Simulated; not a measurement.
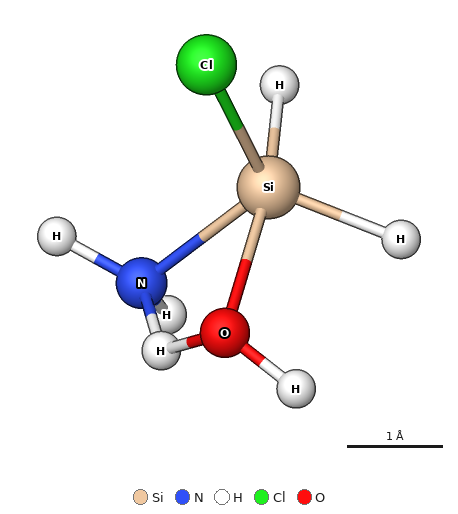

The structure as given in the input (ball-and-stick view, seen at a tilt). Bond lengths as drawn: Cl–Si 2.10 Å, H–N 1.02 to 1.26 Å, H–O 0.97 to 1.25 Å, H–Si 1.50 to 1.51 Å, N–Si 1.90 Å and O–Si 1.97 Å.

# SiNH$_{6}$ClO: molecular dynamics (part 1 of 5)

- system: SiNH$_{6}$ClO
- method: RKS r2SCAN-D4/def2-SVP

It belongs to a series of runs on one base structure; here: dynamics from the highest image of the converged band.

Input file:
```yaml
crystal:
  periodic: [false, false, false]
  atoms:
    - { symbol: Si, position_ang: [0.14181, -0.170149, 0.140306] }
    - { symbol: "N", position_ang: [0.096009, -0.143651, 2.037719] }
    - { symbol: H, position_ang: [-0.840792, -0.069986, 2.438956] }
    - { symbol: H, position_ang: [0.669452, 0.594612, 2.452385] }
    - { symbol: Cl, position_ang: [1.947261, 0.391761, -0.764679] }
    - { symbol: H, position_ang: [-0.532135, 1.170302, -0.050421] }
    - { symbol: H, position_ang: [-0.871628, -1.047543, -0.534857] }
    - { symbol: O, position_ang: [1.018356, -1.819994, 0.77684] }
    - { symbol: H, position_ang: [0.566056, -2.623298, 0.486282] }
    - { symbol: H, position_ang: [0.610112, -1.271353, 1.817372] }
basis:
  gaussian: { orbitals: def2-SVP }
hamiltonian:
  xc: r2scan
  dispersion: d4
md:
  timestep: 0.5
  n_steps: 200
  ensemble: nve
  temperature: 300.0
  initial_velocities: maxwell_boltzmann
  seed: 2869
```

Run on 4 threads of Arm Neoverse V2, 24 GiB of memory available, shared host.

Run as:
```bash
dft run input.yaml --threads 4 --pin off --max-ram 5120MiB --backend cpu --events-out ev --progress --plain --runs-dir out
```

The program's output:
```
Engine: dft, aarch64-unknown-linux-gnu
Functional definition: r2SCAN
  parameter k0 = 0.174
  parameter k1 = 0.065
  parameter a1 = 4.9479
  exchange = r2scan_x(k0 = k0, k1 = k1, a1 = a1)
  correlation = r2scan_c
1054 factors; their error is unknown
mean field evaluation 1: about -24016.2529 eV, gradient 6.3e1 eV
mean field evaluation 2: about -24002.4256 eV, gradient 1.0e2 eV
mean field evaluation 4: about -24023.6075 eV, gradient 7.2e0 eV
mean field evaluation 8: about -24023.7093 eV, gradient 9.6e-2 eV
mean field evaluation 16: about -24023.6451 eV, gradient 1.7e-5 eV
mean field -24023.64511685 eV, -882.8526742328 hartree, gradient 1.8e-5 eV, S^2 0.000000; 0 other end points of the search recorded, 0 dependent functions left out
the calculation of the forces begins
reference -24023.64512560 eV, -882.8526745543 hartree; 26, 26 occupied and 68, 68 virtual orbitals, 1054 factors
md step     0: t =     0.00 fs  T =   300.0 K  F+E_penalty+E_count = -24023.69474170 eV  E_kin = 0.310224 eV  conserved = -24023.38451771 eV  (27 SCF iters)
these checks for a lower state are left out or cut short: starts, cluster_reference, orbital_swaps, neighbouring_geometries, increment
1054 factors; their error is unknown
mean field -24023.63892166 eV, -882.8524465636 hartree, gradient 9.9e-6 eV, S^2 0.000000; 0 other end points of the search recorded, 0 dependent functions left out
the calculation of the forces begins
reference -24023.63893042 eV, -882.8524468856 hartree; 26, 26 occupied and 68, 68 virtual orbitals, 1054 factors
md step     1: t =     0.50 fs  T =   294.2 K  F+E_penalty+E_count = -24023.68855451 eV  E_kin = 0.304183 eV  conserved = -24023.38437170 eV  (32 SCF iters)
[... from here on the SCF iterations and repeated set-up lines of each step are left out, up to the last step ...]
md step     2: t =     1.00 fs  T =   277.7 K  F+E_penalty+E_count = -24023.67118626 eV  E_kin = 0.287156 eV  conserved = -24023.38403062 eV  (32 SCF iters)
md step     3: t =     1.50 fs  T =   255.6 K  F+E_penalty+E_count = -24023.64791021 eV  E_kin = 0.264262 eV  conserved = -24023.38364798 eV  (32 SCF iters)
md step     4: t =     2.00 fs  T =   233.4 K  F+E_penalty+E_count = -24023.62471670 eV  E_kin = 0.241348 eV  conserved = -24023.38336822 eV  (32 SCF iters)
md step     5: t =     2.50 fs  T =   215.4 K  F+E_penalty+E_count = -24023.60601566 eV  E_kin = 0.222734 eV  conserved = -24023.38328208 eV  (32 SCF iters)
md step     6: t =     3.00 fs  T =   202.9 K  F+E_penalty+E_count = -24023.59319216 eV  E_kin = 0.209791 eV  conserved = -24023.38340082 eV  (32 SCF iters)
md step     7: t =     3.50 fs  T =   194.2 K  F+E_penalty+E_count = -24023.58442365 eV  E_kin = 0.200767 eV  conserved = -24023.38365656 eV  (32 SCF iters)
md step     8: t =     4.00 fs  T =   185.5 K  F+E_penalty+E_count = -24023.57576098 eV  E_kin = 0.191837 eV  conserved = -24023.38392404 eV  (32 SCF iters)
md step     9: t =     4.50 fs  T =   173.2 K  F+E_penalty+E_count = -24023.56312453 eV  E_kin = 0.179067 eV  conserved = -24023.38405782 eV  (32 SCF iters)
md step    10: t =     5.00 fs  T =   155.3 K  F+E_penalty+E_count = -24023.54458264 eV  E_kin = 0.160633 eV  conserved = -24023.38394982 eV  (32 SCF iters)
md step    11: t =     5.50 fs  T =   133.8 K  F+E_penalty+E_count = -24023.52197385 eV  E_kin = 0.138371 eV  conserved = -24023.38360287 eV  (32 SCF iters)
md step    12: t =     6.00 fs  T =   113.7 K  F+E_penalty+E_count = -24023.50075870 eV  E_kin = 0.117584 eV  conserved = -24023.38317493 eV  (32 SCF iters)
md step    13: t =     6.50 fs  T =   101.2 K  F+E_penalty+E_count = -24023.48753099 eV  E_kin = 0.104615 eV  conserved = -24023.38291629 eV  (33 SCF iters)
md step    14: t =     7.00 fs  T =    99.8 K  F+E_penalty+E_count = -24023.48623645 eV  E_kin = 0.103242 eV  conserved = -24023.38299466 eV  (32 SCF iters)
md step    15: t =     7.50 fs  T =   108.6 K  F+E_penalty+E_count = -24023.49567948 eV  E_kin = 0.112322 eV  conserved = -24023.38335715 eV  (32 SCF iters)
md step    16: t =     8.00 fs  T =   122.3 K  F+E_penalty+E_count = -24023.51029431 eV  E_kin = 0.126516 eV  conserved = -24023.38377810 eV  (29 SCF iters)
md step    17: t =     8.50 fs  T =   134.9 K  F+E_penalty+E_count = -24023.52351025 eV  E_kin = 0.139476 eV  conserved = -24023.38403454 eV  (32 SCF iters)
md step    18: t =     9.00 fs  T =   142.3 K  F+E_penalty+E_count = -24023.53117045 eV  E_kin = 0.147134 eV  conserved = -24023.38403644 eV  (32 SCF iters)
md step    19: t =     9.50 fs  T =   144.3 K  F+E_penalty+E_count = -24023.53305455 eV  E_kin = 0.149231 eV  conserved = -24023.38382308 eV  (33 SCF iters)
md step    20: t =    10.00 fs  T =   143.9 K  F+E_penalty+E_count = -24023.53235562 eV  E_kin = 0.148848 eV  conserved = -24023.38350766 eV  (32 SCF iters)
md step    21: t =    10.50 fs  T =   145.8 K  F+E_penalty+E_count = -24023.53394437 eV  E_kin = 0.150725 eV  conserved = -24023.38321974 eV  (32 SCF iters)
md step    22: t =    11.00 fs  T =   154.0 K  F+E_penalty+E_count = -24023.54230521 eV  E_kin = 0.159233 eV  conserved = -24023.38307192 eV  (31 SCF iters)
md step    23: t =    11.50 fs  T =   170.8 K  F+E_penalty+E_count = -24023.55973915 eV  E_kin = 0.176607 eV  conserved = -24023.38313222 eV  (31 SCF iters)
md step    24: t =    12.00 fs  T =   195.3 K  F+E_penalty+E_count = -24023.58530575 eV  E_kin = 0.201907 eV  conserved = -24023.38339886 eV  (32 SCF iters)
md step    25: t =    12.50 fs  T =   223.5 K  F+E_penalty+E_count = -24023.61489682 eV  E_kin = 0.231107 eV  conserved = -24023.38379027 eV  (31 SCF iters)
md step    26: t =    13.00 fs  T =   249.9 K  F+E_penalty+E_count = -24023.64257427 eV  E_kin = 0.258410 eV  conserved = -24023.38416446 eV  (30 SCF iters)
md step    27: t =    13.50 fs  T =   269.3 K  F+E_penalty+E_count = -24023.66282595 eV  E_kin = 0.278452 eV  conserved = -24023.38437437 eV  (32 SCF iters)
md step    28: t =    14.00 fs  T =   279.0 K  F+E_penalty+E_count = -24023.67283396 eV  E_kin = 0.288484 eV  conserved = -24023.38435016 eV  (31 SCF iters)
md step    29: t =    14.50 fs  T =   279.8 K  F+E_penalty+E_count = -24023.67349901 eV  E_kin = 0.289340 eV  conserved = -24023.38415851 eV  (31 SCF iters)
md step    30: t =    15.00 fs  T =   275.0 K  F+E_penalty+E_count = -24023.66838170 eV  E_kin = 0.284416 eV  conserved = -24023.38396528 eV  (32 SCF iters)
md step    31: t =    15.50 fs  T =   268.2 K  F+E_penalty+E_count = -24023.66119739 eV  E_kin = 0.277310 eV  conserved = -24023.38388750 eV  (30 SCF iters)
md step    32: t =    16.00 fs  T =   261.2 K  F+E_penalty+E_count = -24023.65402158 eV  E_kin = 0.270148 eV  conserved = -24023.38387322 eV  (29 SCF iters)
md step    33: t =    16.50 fs  T =   255.4 K  F+E_penalty+E_count = -24023.64787277 eV  E_kin = 0.264094 eV  conserved = -24023.38377859 eV  (30 SCF iters)
md step    34: t =    17.00 fs  T =   252.4 K  F+E_penalty+E_count = -24023.64460523 eV  E_kin = 0.261028 eV  conserved = -24023.38357758 eV  (30 SCF iters)
md step    35: t =    17.50 fs  T =   255.1 K  F+E_penalty+E_count = -24023.64724098 eV  E_kin = 0.263809 eV  conserved = -24023.38343232 eV  (28 SCF iters)
md step    36: t =    18.00 fs  T =   265.2 K  F+E_penalty+E_count = -24023.65775150 eV  E_kin = 0.274235 eV  conserved = -24023.38351666 eV  (30 SCF iters)
md step    37: t =    18.50 fs  T =   281.3 K  F+E_penalty+E_count = -24023.67471311 eV  E_kin = 0.290909 eV  conserved = -24023.38380431 eV  (31 SCF iters)
md step    38: t =    19.00 fs  T =   299.4 K  F+E_penalty+E_count = -24023.69369599 eV  E_kin = 0.309599 eV  conserved = -24023.38409662 eV  (30 SCF iters)
md step    39: t =    19.50 fs  T =   315.1 K  F+E_penalty+E_count = -24023.71008364 eV  E_kin = 0.325861 eV  conserved = -24023.38422281 eV  (30 SCF iters)
md step    40: t =    20.00 fs  T =   326.3 K  F+E_penalty+E_count = -24023.72157898 eV  E_kin = 0.337410 eV  conserved = -24023.38416926 eV  (31 SCF iters)
md step    41: t =    20.50 fs  T =   333.1 K  F+E_penalty+E_count = -24023.72852624 eV  E_kin = 0.344487 eV  conserved = -24023.38403881 eV  (30 SCF iters)
md step    42: t =    21.00 fs  T =   337.1 K  F+E_penalty+E_count = -24023.73253052 eV  E_kin = 0.348598 eV  conserved = -24023.38393216 eV  (30 SCF iters)
md step    43: t =    21.50 fs  T =   339.6 K  F+E_penalty+E_count = -24023.73504165 eV  E_kin = 0.351175 eV  conserved = -24023.38386633 eV  (30 SCF iters)
md step    44: t =    22.00 fs  T =   341.7 K  F+E_penalty+E_count = -24023.73710207 eV  E_kin = 0.353324 eV  conserved = -24023.38377827 eV  (31 SCF iters)
md step    45: t =    22.50 fs  T =   344.9 K  F+E_penalty+E_count = -24023.74022656 eV  E_kin = 0.356628 eV  conserved = -24023.38359865 eV  (31 SCF iters)
md step    46: t =    23.00 fs  T =   352.0 K  F+E_penalty+E_count = -24023.74732213 eV  E_kin = 0.363978 eV  conserved = -24023.38334419 eV  (31 SCF iters)
md step    47: t =    23.50 fs  T =   366.7 K  F+E_penalty+E_count = -24023.76231406 eV  E_kin = 0.379161 eV  conserved = -24023.38315277 eV  (31 SCF iters)
md step    48: t =    24.00 fs  T =   391.5 K  F+E_penalty+E_count = -24023.78803282 eV  E_kin = 0.404824 eV  conserved = -24023.38320849 eV  (31 SCF iters)
md step    49: t =    24.50 fs  T =   425.4 K  F+E_penalty+E_count = -24023.82349700 eV  E_kin = 0.439892 eV  conserved = -24023.38360528 eV  (29 SCF iters)
md step    50: t =    25.00 fs  T =   462.6 K  F+E_penalty+E_count = -24023.86261915 eV  E_kin = 0.478361 eV  conserved = -24023.38425852 eV  (30 SCF iters)
md step    51: t =    25.50 fs  T =   493.9 K  F+E_penalty+E_count = -24023.89561939 eV  E_kin = 0.510692 eV  conserved = -24023.38492778 eV  (29 SCF iters)
md step    52: t =    26.00 fs  T =   510.1 K  F+E_penalty+E_count = -24023.91281952 eV  E_kin = 0.527519 eV  conserved = -24023.38530060 eV  (29 SCF iters)
md step    53: t =    26.50 fs  T =   507.1 K  F+E_penalty+E_count = -24023.90950557 eV  E_kin = 0.524413 eV  conserved = -24023.38509303 eV  (30 SCF iters)
md step    54: t =    27.00 fs  T =   489.2 K  F+E_penalty+E_count = -24023.89006191 eV  E_kin = 0.505822 eV  conserved = -24023.38423982 eV  (29 SCF iters)
md step    55: t =    27.50 fs  T =   469.3 K  F+E_penalty+E_count = -24023.86844394 eV  E_kin = 0.485325 eV  conserved = -24023.38311863 eV  (30 SCF iters)
md step    56: t =    28.00 fs  T =   463.8 K  F+E_penalty+E_count = -24023.86206193 eV  E_kin = 0.479597 eV  conserved = -24023.38246488 eV  (29 SCF iters)
md step    57: t =    28.50 fs  T =   481.6 K  F+E_penalty+E_count = -24023.88084098 eV  E_kin = 0.498055 eV  conserved = -24023.38278585 eV  (30 SCF iters)
md step    58: t =    29.00 fs  T =   518.4 K  F+E_penalty+E_count = -24023.91993058 eV  E_kin = 0.536090 eV  conserved = -24023.38384037 eV  (31 SCF iters)
md step    59: t =    29.50 fs  T =   559.2 K  F+E_penalty+E_count = -24023.96318236 eV  E_kin = 0.578288 eV  conserved = -24023.38489435 eV  (30 SCF iters)
md step    60: t =    30.00 fs  T =   588.5 K  F+E_penalty+E_count = -24023.99392468 eV  E_kin = 0.608538 eV  conserved = -24023.38538718 eV  (30 SCF iters)
md step    61: t =    30.50 fs  T =   598.1 K  F+E_penalty+E_count = -24024.00367375 eV  E_kin = 0.618456 eV  conserved = -24023.38521765 eV  (30 SCF iters)
md step    62: t =    31.00 fs  T =   589.5 K  F+E_penalty+E_count = -24023.99419368 eV  E_kin = 0.609595 eV  conserved = -24023.38459820 eV  (31 SCF iters)
md step    63: t =    31.50 fs  T =   571.2 K  F+E_penalty+E_count = -24023.97452764 eV  E_kin = 0.590679 eV  conserved = -24023.38384906 eV  (31 SCF iters)
md step    64: t =    32.00 fs  T =   553.9 K  F+E_penalty+E_count = -24023.95604875 eV  E_kin = 0.572777 eV  conserved = -24023.38327128 eV  (30 SCF iters)
md step    65: t =    32.50 fs  T =   546.1 K  F+E_penalty+E_count = -24023.94771058 eV  E_kin = 0.564667 eV  conserved = -24023.38304374 eV  (31 SCF iters)
md step    66: t =    33.00 fs  T =   551.2 K  F+E_penalty+E_count = -24023.95317215 eV  E_kin = 0.570004 eV  conserved = -24023.38316775 eV  (30 SCF iters)
md step    67: t =    33.50 fs  T =   567.8 K  F+E_penalty+E_count = -24023.97062706 eV  E_kin = 0.587100 eV  conserved = -24023.38352715 eV  (30 SCF iters)
md step    68: t =    34.00 fs  T =   590.4 K  F+E_penalty+E_count = -24023.99450476 eV  E_kin = 0.610498 eV  conserved = -24023.38400631 eV  (29 SCF iters)
md step    69: t =    34.50 fs  T =   612.0 K  F+E_penalty+E_count = -24024.01735196 eV  E_kin = 0.632817 eV  conserved = -24023.38453461 eV  (30 SCF iters)
md step    70: t =    35.00 fs  T =   624.9 K  F+E_penalty+E_count = -24024.03122337 eV  E_kin = 0.646215 eV  conserved = -24023.38500877 eV  (30 SCF iters)
md step    71: t =    35.50 fs  T =   623.1 K  F+E_penalty+E_count = -24024.02956738 eV  E_kin = 0.644363 eV  conserved = -24023.38520432 eV  (30 SCF iters)
md step    72: t =    36.00 fs  T =   605.3 K  F+E_penalty+E_count = -24024.01072168 eV  E_kin = 0.625892 eV  conserved = -24023.38482949 eV  (30 SCF iters)
md step    73: t =    36.50 fs  T =   578.3 K  F+E_penalty+E_count = -24023.98187472 eV  E_kin = 0.598021 eV  conserved = -24023.38385365 eV  (29 SCF iters)
md step    74: t =    37.00 fs  T =   556.9 K  F+E_penalty+E_count = -24023.95873005 eV  E_kin = 0.575891 eV  conserved = -24023.38283859 eV  (28 SCF iters)
md step    75: t =    37.50 fs  T =   555.2 K  F+E_penalty+E_count = -24023.95675625 eV  E_kin = 0.574117 eV  conserved = -24023.38263924 eV  (30 SCF iters)
md step    76: t =    38.00 fs  T =   575.7 K  F+E_penalty+E_count = -24023.97883140 eV  E_kin = 0.595317 eV  conserved = -24023.38351397 eV  (30 SCF iters)
md step    77: t =    38.50 fs  T =   606.3 K  F+E_penalty+E_count = -24024.01172708 eV  E_kin = 0.626968 eV  conserved = -24023.38475943 eV  (30 SCF iters)
md step    78: t =    39.00 fs  T =   629.3 K  F+E_penalty+E_count = -24024.03624366 eV  E_kin = 0.650784 eV  conserved = -24023.38545916 eV  (30 SCF iters)
md step    79: t =    39.50 fs  T =   633.9 K  F+E_penalty+E_count = -24024.04078766 eV  E_kin = 0.655501 eV  conserved = -24023.38528705 eV  (29 SCF iters)
md step    80: t =    40.00 fs  T =   621.1 K  F+E_penalty+E_count = -24024.02679650 eV  E_kin = 0.642254 eV  conserved = -24023.38454255 eV  (30 SCF iters)
md step    81: t =    40.50 fs  T =   600.6 K  F+E_penalty+E_count = -24024.00480007 eV  E_kin = 0.621068 eV  conserved = -24023.38373163 eV  (29 SCF iters)
md step    82: t =    41.00 fs  T =   583.8 K  F+E_penalty+E_count = -24023.98690622 eV  E_kin = 0.603694 eV  conserved = -24023.38321183 eV  (29 SCF iters)
md step    83: t =    41.50 fs  T =   578.4 K  F+E_penalty+E_count = -24023.98117193 eV  E_kin = 0.598104 eV  conserved = -24023.38306795 eV  (31 SCF iters)
md step    84: t =    42.00 fs  T =   586.8 K  F+E_penalty+E_count = -24023.98998881 eV  E_kin = 0.606796 eV  conserved = -24023.38319287 eV  (31 SCF iters)
md step    85: t =    42.50 fs  T =   607.3 K  F+E_penalty+E_count = -24024.01144579 eV  E_kin = 0.627987 eV  conserved = -24023.38345862 eV  (30 SCF iters)
md step    86: t =    43.00 fs  T =   635.7 K  F+E_penalty+E_count = -24024.04122090 eV  E_kin = 0.657400 eV  conserved = -24023.38382114 eV  (29 SCF iters)
md step    87: t =    43.50 fs  T =   666.4 K  F+E_penalty+E_count = -24024.07342959 eV  E_kin = 0.689141 eV  conserved = -24023.38428866 eV  (30 SCF iters)
md step    88: t =    44.00 fs  T =   692.4 K  F+E_penalty+E_count = -24024.10081154 eV  E_kin = 0.716009 eV  conserved = -24023.38480229 eV  (29 SCF iters)
md step    89: t =    44.50 fs  T =   706.7 K  F+E_penalty+E_count = -24024.11593243 eV  E_kin = 0.730797 eV  conserved = -24023.38513585 eV  (29 SCF iters, 3 dispersion substeps)
md step    90: t =    45.00 fs  T =   705.7 K  F+E_penalty+E_count = -24024.11469982 eV  E_kin = 0.729740 eV  conserved = -24023.38495943 eV  (30 SCF iters, 3 dispersion substeps)
md step    91: t =    45.50 fs  T =   693.2 K  F+E_penalty+E_count = -24024.10097726 eV  E_kin = 0.716811 eV  conserved = -24023.38416669 eV  (28 SCF iters, 3 dispersion substeps)
md step    92: t =    46.00 fs  T =   681.0 K  F+E_penalty+E_count = -24024.08746114 eV  E_kin = 0.704220 eV  conserved = -24023.38324094 eV  (29 SCF iters, 3 dispersion substeps)
md step    93: t =    46.50 fs  T =   681.8 K  F+E_penalty+E_count = -24024.08808230 eV  E_kin = 0.705042 eV  conserved = -24023.38304070 eV  (27 SCF iters, 3 dispersion substeps)
md step    94: t =    47.00 fs  T =   698.1 K  F+E_penalty+E_count = -24024.10571971 eV  E_kin = 0.721849 eV  conserved = -24023.38387051 eV  (28 SCF iters, 3 dispersion substeps)
md step    95: t =    47.50 fs  T =   718.7 K  F+E_penalty+E_count = -24024.12815199 eV  E_kin = 0.743149 eV  conserved = -24023.38500330 eV  (28 SCF iters, 3 dispersion substeps)
md step    96: t =    48.00 fs  T =   728.2 K  F+E_penalty+E_count = -24024.13848179 eV  E_kin = 0.753025 eV  conserved = -24023.38545682 eV  (28 SCF iters, 3 dispersion substeps)
md step    97: t =    48.50 fs  T =   719.9 K  F+E_penalty+E_count = -24024.12940752 eV  E_kin = 0.744449 eV  conserved = -24023.38495888 eV  (29 SCF iters, 3 dispersion substeps)
md step    98: t =    49.00 fs  T =   699.8 K  F+E_penalty+E_count = -24024.10762079 eV  E_kin = 0.723606 eV  conserved = -24023.38401479 eV  (28 SCF iters, 3 dispersion substeps)
md step    99: t =    49.50 fs  T =   680.3 K  F+E_penalty+E_count = -24024.08679794 eV  E_kin = 0.703499 eV  conserved = -24023.38329912 eV  (30 SCF iters, 3 dispersion substeps)
md step   100: t =    50.00 fs  T =   671.7 K  F+E_penalty+E_count = -24024.07766566 eV  E_kin = 0.694551 eV  conserved = -24023.38311455 eV  (30 SCF iters, 3 dispersion substeps)
md step   101: t =    50.50 fs  T =   676.8 K  F+E_penalty+E_count = -24024.08318658 eV  E_kin = 0.699864 eV  conserved = -24023.38332257 eV  (30 SCF iters, 3 dispersion substeps)
md step   102: t =    51.00 fs  T =   693.0 K  F+E_penalty+E_count = -24024.10021823 eV  E_kin = 0.716576 eV  conserved = -24023.38364262 eV  (31 SCF iters, 3 dispersion substeps)
md step   103: t =    51.50 fs  T =   715.3 K  F+E_penalty+E_count = -24024.12356034 eV  E_kin = 0.739630 eV  conserved = -24023.38393055 eV  (30 SCF iters, 3 dispersion substeps)
md step   104: t =    52.00 fs  T =   738.9 K  F+E_penalty+E_count = -24024.14830937 eV  E_kin = 0.764101 eV  conserved = -24023.38420855 eV  (29 SCF iters, 3 dispersion substeps)
md step   105: t =    52.50 fs  T =   759.5 K  F+E_penalty+E_count = -24024.16987560 eV  E_kin = 0.785358 eV  conserved = -24023.38451723 eV  (29 SCF iters, 3 dispersion substeps)
md step   106: t =    53.00 fs  T =   772.6 K  F+E_penalty+E_count = -24024.18368467 eV  E_kin = 0.798918 eV  conserved = -24023.38476645 eV  (30 SCF iters, 3 dispersion substeps)
md step   107: t =    53.50 fs  T =   775.5 K  F+E_penalty+E_count = -24024.18668558 eV  E_kin = 0.801965 eV  conserved = -24023.38472014 eV  (29 SCF iters, 3 dispersion substeps)
md step   108: t =    54.00 fs  T =   770.2 K  F+E_penalty+E_count = -24024.18068734 eV  E_kin = 0.796472 eV  conserved = -24023.38421568 eV  (29 SCF iters, 3 dispersion substeps)
md step   109: t =    54.50 fs  T =   764.6 K  F+E_penalty+E_count = -24024.17420756 eV  E_kin = 0.790702 eV  conserved = -24023.38350520 eV  (29 SCF iters, 3 dispersion substeps)
md step   110: t =    55.00 fs  T =   768.8 K  F+E_penalty+E_count = -24024.17820465 eV  E_kin = 0.794955 eV  conserved = -24023.38325011 eV  (28 SCF iters, 3 dispersion substeps)
md step   111: t =    55.50 fs  T =   785.8 K  F+E_penalty+E_count = -24024.19641533 eV  E_kin = 0.812558 eV  conserved = -24023.38385742 eV  (29 SCF iters, 3 dispersion substeps)
```

Run time: the r2SCAN-D4/def2-SVP dynamics run behind this (10 atoms in its input) took 5.2 min of wall time on 4 threads of Arm Neoverse V2. The machine was shared, so the time is rough. The program was a development build.
